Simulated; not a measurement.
## Geometry relaxation, with input and output: Ge4H11ClO (part 2 of 2)

Ge4H11ClO; RKS PBE0-D4/def2-TZVP. The geometry is a transition state displaced along its imaginary mode. The reaction was set up to form Ge1–Cl7 and Ge2–H6 and to break Ge1–Ge2 and H6–Cl7 (atoms counted from 1 in the order of the input); sticks are drawn by distance alone.

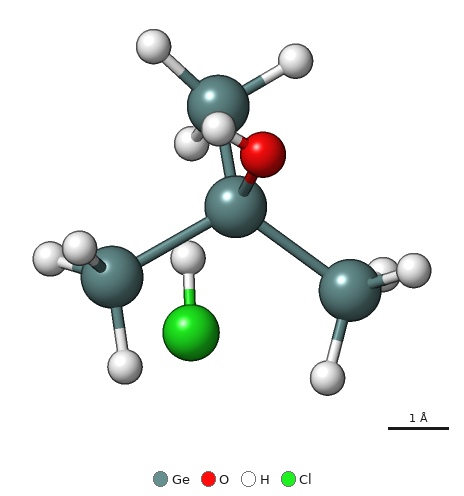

*The geometry at step 13 of the log (ball-and-stick view, seen at a tilt).*

## Trajectory as extended XYZ, continued
```
17
Properties=species:S:1:pos:R:3:forces:R:3 step=7 energy=-240789.99374
Ge   -0.2248   -0.4040   -0.4385   -0.0618  -0.2022  -0.2717
Ge    1.9085   -1.0385    0.5506    0.1956  -0.0101   0.1408
Ge   -0.0215    1.4536   -1.9965    0.0218   0.0309   0.0319
Ge   -2.0411   -0.3511    1.1947    0.0276   0.0290   0.0399
O    -0.5318   -1.8224   -1.5404    0.0076   0.2772   0.2250
H     1.2201    1.4894    1.6307   -0.1407   0.2628   0.0576
Cl    0.3960    2.4912    1.6465    0.1791  -0.2538  -0.0274
H     2.9787   -1.1885   -0.5520   -0.0716   0.0320   0.0980
H     1.7494   -2.3963    1.2761    0.0218   0.1231  -0.0412
H     2.4573   -0.0225    1.6029   -0.0849  -0.1089  -0.1271
H    -0.2223    0.8992   -3.4146   -0.0067   0.0005   0.0019
H     1.3865    2.0642   -1.8860   -0.0267  -0.0070   0.0030
H    -1.0613    2.5463   -1.7088   -0.0043  -0.0198   0.0030
H    -1.4879   -0.4672    2.6265   -0.0053   0.0127  -0.0232
H    -2.9301   -1.5790    0.9181   -0.0013   0.0056   0.0006
H    -2.8904    0.9235    1.0869    0.0094  -0.0095  -0.0178
H    -0.6853   -2.5977   -0.9959   -0.0595  -0.1625  -0.0934
17
Properties=species:S:1:pos:R:3:forces:R:3 step=8 energy=-240790.02379
Ge   -0.2178   -0.4542   -0.4696   -0.0294  -0.0167  -0.0377
Ge    1.9171   -1.0294    0.5616   -0.0112   0.0023   0.0002
Ge   -0.0268    1.4361   -1.9872    0.0036  -0.0139   0.0070
Ge   -2.0138   -0.3536    1.1814    0.0193   0.0097  -0.0225
O    -0.5749   -1.8381   -1.5795   -0.0596  -0.1001   0.1763
H     1.3207    1.5096    1.7098    0.0190   0.0134   0.0230
Cl    0.4487    2.4558    1.6573   -0.0373   0.0295  -0.0140
H     3.0131   -1.1390   -0.5101    0.0297  -0.0177   0.0384
H     1.7874   -2.3638    1.3187    0.0488   0.0108  -0.0004
H     2.3841    0.0325    1.5954    0.0035  -0.0576  -0.0318
H    -0.2098    0.8951   -3.4127    0.0062   0.0178  -0.0191
H     1.3665    2.0720   -1.8548   -0.0141   0.0074  -0.0033
H    -1.0968    2.4982   -1.6953    0.0047  -0.0100   0.0097
H    -1.4659   -0.4243    2.6169   -0.0088   0.0062  -0.0189
H    -2.8922   -1.5938    0.9264   -0.0313  -0.0104   0.0355
H    -2.8744    0.9085    1.0238    0.0097  -0.0080   0.0030
H    -0.8653   -2.6115   -1.0819    0.0470   0.1372  -0.1454
17
Properties=species:S:1:pos:R:3:forces:R:3 step=9 energy=-240790.03265
Ge   -0.2155   -0.4773   -0.4802   -0.0177  -0.0498  -0.0578
Ge    1.9209   -1.0559    0.5507    0.0163   0.0322   0.0361
Ge   -0.0237    1.4226   -1.9884   -0.0060   0.0099   0.0192
Ge   -2.0089   -0.3627    1.1744    0.0059   0.0230   0.0181
O    -0.5930   -1.8433   -1.6030   -0.0219  -0.0224   0.0731
H     1.3445    1.6246    1.8034    0.0313  -0.0333   0.0026
Cl    0.4077    2.4876    1.6382   -0.0441   0.0410  -0.0114
H     3.0372   -1.1571   -0.5008    0.0021  -0.0208  -0.0015
H     1.8154   -2.3859    1.3178    0.0108  -0.0131  -0.0125
H     2.3740    0.0092    1.5825   -0.0068  -0.0090  -0.0042
H    -0.2056    0.9129   -3.4260   -0.0001  -0.0016   0.0029
H     1.3644    2.0677   -1.8506    0.0005   0.0032   0.0042
H    -1.0959    2.4770   -1.6750    0.0002  -0.0059  -0.0011
H    -1.4503   -0.4089    2.6062    0.0040   0.0040  -0.0040
H    -2.9095   -1.5968    0.9672    0.0023  -0.0014  -0.0013
H    -2.8598    0.9055    1.0098    0.0045  -0.0061  -0.0091
H    -0.9019   -2.6192   -1.1261    0.0188   0.0502  -0.0533
17
Properties=species:S:1:pos:R:3:forces:R:3 step=10 energy=-240790.03310
Ge   -0.2075   -0.4989   -0.4860   -0.0060   0.0055  -0.0126
Ge    1.9294   -1.0742    0.5530    0.0003  -0.0027  -0.0081
Ge   -0.0211    1.4189   -1.9721    0.0001  -0.0035  -0.0005
Ge   -1.9911   -0.3594    1.1771   -0.0032  -0.0090  -0.0039
O    -0.6065   -1.8432   -1.6232   -0.0148  -0.0401   0.0398
H     1.3266    1.6867    1.8356   -0.1548   0.1180  -0.0512
Cl    0.3579    2.5021    1.5821    0.1562  -0.1154   0.0532
H     3.0500   -1.1794   -0.4931    0.0083   0.0053  -0.0106
H     1.8364   -2.4092    1.3123   -0.0115  -0.0132   0.0089
H     2.3687   -0.0065    1.5853   -0.0089   0.0054   0.0010
H    -0.2004    0.9199   -3.4143    0.0036   0.0057   0.0003
H     1.3625    2.0718   -1.8282    0.0029   0.0043   0.0003
H    -1.0998    2.4650   -1.6520    0.0000  -0.0104   0.0000
H    -1.4266   -0.3879    2.6070   -0.0013   0.0040  -0.0031
H    -2.8953   -1.5948    0.9875    0.0013   0.0069   0.0110
H    -2.8396    0.9082    0.9952    0.0038  -0.0095  -0.0025
H    -0.9436   -2.6189   -1.1661    0.0240   0.0488  -0.0221
17
Properties=species:S:1:pos:R:3:forces:R:3 step=11 energy=-240790.03196 accepted=F
Ge   -0.2070   -0.4991   -0.4881    0.0068   0.0012   0.0166
Ge    1.9296   -1.0708    0.5548   -0.0340  -0.0071  -0.0311
Ge   -0.0202    1.4191   -1.9722   -0.0111   0.0085  -0.0026
Ge   -1.9889   -0.3603    1.1762   -0.0088   0.0105  -0.0064
O    -0.6061   -1.8462   -1.6203   -0.0471  -0.1182   0.0616
H     1.3060    1.6363    1.7746   -0.2250   0.2298  -0.0288
Cl    0.3892    2.5435    1.6407    0.2302  -0.2497   0.0202
H     3.0509   -1.1732   -0.4905    0.0180   0.0064  -0.0021
H     1.8321   -2.4047    1.3147    0.0002  -0.0091   0.0155
H     2.3586    0.0020    1.5867   -0.0003   0.0091   0.0056
H    -0.1957    0.9172   -3.4134    0.0080   0.0051  -0.0036
H     1.3612    2.0766   -1.8259   -0.0019   0.0017   0.0041
H    -1.1055    2.4590   -1.6549    0.0057  -0.0075   0.0008
H    -1.4270   -0.3848    2.6073   -0.0006   0.0059  -0.0073
H    -2.8891   -1.5976    0.9851   -0.0008  -0.0024   0.0133
H    -2.8405    0.9039    0.9866    0.0046  -0.0089   0.0049
H    -0.9476   -2.6207   -1.1610    0.0561   0.1247  -0.0605
17
Properties=species:S:1:pos:R:3:forces:R:3 step=12 energy=-240790.03416
Ge   -0.2144   -0.4964   -0.4943    0.0468  -0.0576   0.0240
Ge    1.9200   -1.0777    0.5446   -0.0104   0.0229   0.0231
Ge   -0.0161    1.4237   -1.9739   -0.0246   0.0150  -0.0027
Ge   -1.9917   -0.3620    1.1764   -0.0049   0.0259   0.0135
O    -0.6026   -1.8527   -1.6190   -0.0234  -0.0072  -0.0297
H     1.3342    1.6628    1.8033   -0.0420   0.0247  -0.0133
Cl    0.3808    2.5046    1.6073    0.0364  -0.0232   0.0088
H     3.0526   -1.1725   -0.4905   -0.0049  -0.0016  -0.0006
H     1.8212   -2.4122    1.3059    0.0006  -0.0006  -0.0066
H     2.3391   -0.0065    1.5829    0.0181  -0.0086   0.0048
H    -0.1804    0.9356   -3.4213    0.0055  -0.0023  -0.0002
H     1.3584    2.0938   -1.8154   -0.0097  -0.0176   0.0097
H    -1.1112    2.4510   -1.6514   -0.0019   0.0117  -0.0091
H    -1.4207   -0.3593    2.6044    0.0047  -0.0007  -0.0132
H    -2.8946   -1.6022    1.0193    0.0153  -0.0029  -0.0088
H    -2.8463    0.8980    0.9769   -0.0115   0.0040   0.0011
H    -0.9283   -2.6280   -1.1551    0.0058   0.0179  -0.0009
17
Properties=species:S:1:pos:R:3:forces:R:3 step=13 energy=-240790.03518
Ge   -0.2115   -0.4961   -0.4899   -0.0026  -0.0011  -0.0016
Ge    1.9221   -1.0746    0.5520    0.0036  -0.0093   0.0044
Ge   -0.0212    1.4244   -1.9700    0.0055   0.0128   0.0008
Ge   -1.9898   -0.3563    1.1789    0.0051   0.0070   0.0071
O    -0.6082   -1.8434   -1.6225    0.0061   0.0156  -0.0098
H     1.3034    1.6223    1.7586   -0.0447   0.0516  -0.0018
Cl    0.3920    2.5209    1.6128    0.0478  -0.0560   0.0028
H     3.0515   -1.1713   -0.4864   -0.0015   0.0011   0.0025
H     1.8206   -2.4115    1.3090    0.0014   0.0053  -0.0031
H     2.3505   -0.0086    1.5927   -0.0046  -0.0011  -0.0037
H    -0.1773    0.9323   -3.4168    0.0052  -0.0027  -0.0019
H     1.3550    2.0888   -1.8037   -0.0081  -0.0008  -0.0008
H    -1.1153    2.4557   -1.6576   -0.0018   0.0013   0.0000
H    -1.4154   -0.3544    2.6052   -0.0022   0.0020  -0.0042
H    -2.8822   -1.6028    1.0162    0.0014  -0.0058   0.0039
H    -2.8524    0.8985    0.9812   -0.0015   0.0005  -0.0025
H    -0.9218   -2.6235   -1.1595   -0.0091  -0.0203   0.0079
17
Properties=species:S:1:pos:R:3:forces:R:3 step=14 energy=-240790.03590
Ge   -0.2134   -0.4963   -0.4924   -0.0010  -0.0014  -0.0008
Ge    1.9195   -1.0812    0.5478    0.0028   0.0013   0.0036
Ge   -0.0202    1.4266   -1.9697   -0.0025   0.0020  -0.0047
Ge   -1.9865   -0.3535    1.1816   -0.0034  -0.0018   0.0010
O    -0.6182   -1.8400   -1.6267   -0.0050  -0.0135   0.0077
H     1.3098    1.6307    1.7768   -0.0095   0.0105  -0.0011
Cl    0.3926    2.5156    1.6044    0.0093  -0.0096   0.0019
H     3.0510   -1.1728   -0.4886   -0.0005   0.0002  -0.0001
H     1.8185   -2.4208    1.2991   -0.0008  -0.0014  -0.0012
H     2.3445   -0.0188    1.5933   -0.0022  -0.0032  -0.0030
H    -0.1506    0.9323   -3.4185    0.0014  -0.0002   0.0017
H     1.3468    2.1038   -1.7859    0.0015   0.0029   0.0022
H    -1.1282    2.4481   -1.6727    0.0009  -0.0022  -0.0007
H    -1.4077   -0.3258    2.6054    0.0008   0.0039   0.0015
H    -2.8652   -1.6130    1.0412    0.0033   0.0000   0.0011
H    -2.8652    0.8880    0.9692    0.0012  -0.0015  -0.0005
H    -0.9278   -2.6228   -1.1641    0.0036   0.0139  -0.0086
17
Properties=species:S:1:pos:R:3:forces:R:3 step=15 energy=-240790.03615
Ge   -0.2161   -0.4967   -0.4964    0.0027  -0.0034  -0.0008
Ge    1.9152   -1.0907    0.5417    0.0048   0.0107   0.0065
Ge   -0.0178    1.4293   -1.9695   -0.0091   0.0016  -0.0128
Ge   -1.9816   -0.3507    1.1856   -0.0175  -0.0072   0.0059
O    -0.6305   -1.8359   -1.6324   -0.0126  -0.0305   0.0189
H     1.3093    1.6334    1.7842    0.0382  -0.0375   0.0071
Cl    0.3995    2.5211    1.6051   -0.0397   0.0391  -0.0075
H     3.0507   -1.1736   -0.4912   -0.0026  -0.0029   0.0002
H     1.8117   -2.4350    1.2841    0.0004  -0.0040  -0.0026
H     2.3354   -0.0350    1.5959   -0.0023  -0.0043  -0.0039
H    -0.1112    0.9344   -3.4220   -0.0005   0.0049   0.0178
H     1.3354    2.1258   -1.7576   -0.0019  -0.0004   0.0015
H    -1.1469    2.4346   -1.6935    0.0107  -0.0083  -0.0049
H    -1.3950   -0.2815    2.6054   -0.0032   0.0020  -0.0085
H    -2.8393   -1.6294    1.0794    0.0143   0.0189  -0.0009
H    -2.8835    0.8712    0.9513    0.0077  -0.0129   0.0033
H    -0.9355   -2.6212   -1.1699    0.0105   0.0342  -0.0192
17
Properties=species:S:1:pos:R:3:forces:R:3 step=16 energy=-240790.03625
Ge   -0.2147   -0.4969   -0.4956   -0.0007   0.0044  -0.0004
Ge    1.9166   -1.0908    0.5426   -0.0003   0.0042  -0.0001
Ge   -0.0172    1.4290   -1.9689   -0.0054  -0.0013  -0.0088
Ge   -1.9804   -0.3505    1.1862   -0.0102  -0.0065   0.0016
O    -0.6306   -1.8349   -1.6326   -0.0102  -0.0253   0.0188
H     1.3109    1.6373    1.7843    0.0198  -0.0209   0.0036
Cl    0.3940    2.5186    1.6045   -0.0205   0.0238  -0.0034
H     3.0510   -1.1743   -0.4913    0.0006   0.0001   0.0001
H     1.8133   -2.4363    1.2828    0.0002  -0.0023   0.0009
H     2.3362   -0.0353    1.5969   -0.0005  -0.0041  -0.0029
H    -0.1103    0.9317   -3.4202    0.0010   0.0045   0.0102
H     1.3356    2.1262   -1.7571   -0.0001   0.0004   0.0003
H    -1.1462    2.4347   -1.6957    0.0064  -0.0067  -0.0019
H    -1.3950   -0.2803    2.6061   -0.0020   0.0000  -0.0053
H    -2.8354   -1.6302    1.0779    0.0066   0.0110   0.0020
H    -2.8841    0.8697    0.9517    0.0056  -0.0090   0.0010
H    -0.9435   -2.6175   -1.1712    0.0096   0.0277  -0.0158
17
Properties=species:S:1:pos:R:3:forces:R:3 step=17 energy=-240790.03632
Ge   -0.2140   -0.4974   -0.4958   -0.0006   0.0031   0.0019
Ge    1.9173   -1.0922    0.5419   -0.0013  -0.0011  -0.0022
Ge   -0.0158    1.4287   -1.9687   -0.0004   0.0018  -0.0028
Ge   -1.9792   -0.3519    1.1865   -0.0027   0.0004   0.0008
O    -0.6319   -1.8348   -1.6326   -0.0065  -0.0151   0.0098
H     1.3062    1.6382    1.7853    0.0030  -0.0028   0.0003
Cl    0.3963    2.5277    1.6046   -0.0028   0.0014  -0.0006
H     3.0520   -1.1743   -0.4917    0.0011   0.0020  -0.0009
H     1.8148   -2.4392    1.2797   -0.0012  -0.0003   0.0015
H     2.3356   -0.0379    1.5975   -0.0003  -0.0003  -0.0001
H    -0.1048    0.9313   -3.4196    0.0014   0.0007   0.0020
H     1.3350    2.1289   -1.7537   -0.0007  -0.0018   0.0003
H    -1.1470    2.4322   -1.6986    0.0009  -0.0023   0.0000
H    -1.3937   -0.2765    2.6059   -0.0003   0.0000  -0.0025
H    -2.8306   -1.6335    1.0817    0.0021   0.0014   0.0010
H    -2.8862    0.8647    0.9494    0.0016  -0.0028   0.0001
H    -0.9540   -2.6137   -1.1717    0.0066   0.0159  -0.0087
17
Properties=species:S:1:pos:R:3:forces:R:3 step=18 energy=-240790.03636
Ge   -0.2142   -0.4968   -0.4963   -0.0047   0.0038   0.0007
Ge    1.9166   -1.0936    0.5407   -0.0020  -0.0030  -0.0023
Ge   -0.0148    1.4295   -1.9686    0.0043   0.0004   0.0003
Ge   -1.9778   -0.3512    1.1875    0.0019   0.0003   0.0026
O    -0.6353   -1.8332   -1.6329   -0.0015  -0.0059   0.0026
H     1.3053    1.6353    1.7834   -0.0008   0.0010  -0.0002
Cl    0.3975    2.5274    1.6038    0.0011  -0.0011   0.0006
H     3.0525   -1.1725   -0.4919    0.0005   0.0008   0.0000
H     1.8135   -2.4421    1.2760    0.0003   0.0012   0.0002
H     2.3329   -0.0411    1.5989    0.0009   0.0008   0.0013
H    -0.0940    0.9317   -3.4199    0.0007   0.0005   0.0006
H     1.3329    2.1332   -1.7456   -0.0034  -0.0008  -0.0016
H    -1.1510    2.4289   -1.7043    0.0011  -0.0005  -0.0004
H    -1.3899   -0.2654    2.6053   -0.0024  -0.0003  -0.0025
H    -2.8221   -1.6381    1.0908    0.0003   0.0001   0.0007
H    -2.8920    0.8590    0.9455    0.0013  -0.0019   0.0002
H    -0.9600   -2.6107   -1.1721    0.0023   0.0046  -0.0028
17
Properties=species:S:1:pos:R:3:forces:R:3 step=19 energy=-240790.03637
Ge   -0.2154   -0.4961   -0.4968    0.0015   0.0014   0.0036
Ge    1.9153   -1.0942    0.5397    0.0002  -0.0021  -0.0011
Ge   -0.0138    1.4300   -1.9689    0.0020   0.0016  -0.0010
Ge   -1.9773   -0.3511    1.1887   -0.0008   0.0006   0.0014
O    -0.6366   -1.8327   -1.6330   -0.0005   0.0024  -0.0017
H     1.3065    1.6340    1.7826   -0.0022   0.0019  -0.0003
Cl    0.3988    2.5269    1.6056    0.0023  -0.0016   0.0003
H     3.0518   -1.1711   -0.4925    0.0001  -0.0001  -0.0001
H     1.8126   -2.4434    1.2736    0.0001   0.0009  -0.0007
H     2.3313   -0.0431    1.5994    0.0010   0.0014   0.0016
H    -0.0879    0.9315   -3.4202   -0.0001  -0.0004  -0.0003
H     1.3319    2.1366   -1.7432   -0.0025  -0.0026   0.0006
H    -1.1524    2.4275   -1.7086    0.0001   0.0004  -0.0003
H    -1.3900   -0.2595    2.6064    0.0002  -0.0005  -0.0036
H    -2.8175   -1.6409    1.0960   -0.0006  -0.0004   0.0000
H    -2.8953    0.8555    0.9434   -0.0001  -0.0008   0.0004
H    -0.9619   -2.6097   -1.1720   -0.0006  -0.0022   0.0011
```

This output came from the following input.

## Input file
```yaml
crystal:
  periodic: [false, false, false]
  atoms:
    - {symbol: Ge, position_ang: [-0.322189, -0.180724, -0.373209]}
    - {symbol: Ge, position_ang: [1.984859, -0.867023, 0.700256]}
    - {symbol: Ge, position_ang: [0.003210, 1.575735, -2.032257]}
    - {symbol: Ge, position_ang: [-2.120066, -0.320607, 1.283419]}
    - {symbol: O, position_ang: [-0.186947, -1.725173, -1.286674]}
    - {symbol: H, position_ang: [0.866373, 0.724026, 0.941748]}
    - {symbol: Cl, position_ang: [0.302371, 2.015187, 1.328714]}
    - {symbol: H, position_ang: [2.777824, -1.024971, -0.597420]}
    - {symbol: H, position_ang: [1.522340, -2.216905, 1.261282]}
    - {symbol: H, position_ang: [2.886033, -0.183812, 1.763235]}
    - {symbol: H, position_ang: [-0.191045, 0.983037, -3.434794]}
    - {symbol: H, position_ang: [1.442299, 2.085768, -1.869231]}
    - {symbol: H, position_ang: [-0.998939, 2.711518, -1.784951]}
    - {symbol: H, position_ang: [-1.471170, -0.487405, 2.665909]}
    - {symbol: H, position_ang: [-2.977793, -1.562072, 0.974075]}
    - {symbol: H, position_ang: [-2.992003, 0.940560, 1.241088]}
    - {symbol: H, position_ang: [-0.525156, -2.467039, -0.780991]}
basis:
  gaussian: {orbitals: def2-TZVP}
hamiltonian: {xc: pbe0, dispersion: d4}
relax: {f_tol: 0.005, max_steps: 200}
```

Run as:
```bash
dft run in.yaml --threads 4 --pin off --events-out ev --progress --plain --max-ram 66560MiB --backend cuda --devices 0, --max-vram 37GiB
```

## Summary

| quantity | value |
| --- | --- |
| outcome | converged |
| total energy | −240790.0364 eV |
| mean-field energy | −240789.5681 eV |
| dispersion energy | −0.4684 eV |
| SCF solution under orbital rotations | stable |
| largest force (length of the vector) at the end | 0.004 eV/Å |
| dipole moment | 1.38 D |
| hardware | 4 CPU threads and a GPU, shared host |
| wall time | 85 s (CPU time 1.7 min) |
| peak memory | 1.2 GiB |

Hardware: one NVIDIA H100 GPU, with 4 threads of AMD EPYC 7R13. The machine and GPU were shared, and the program was a development build.
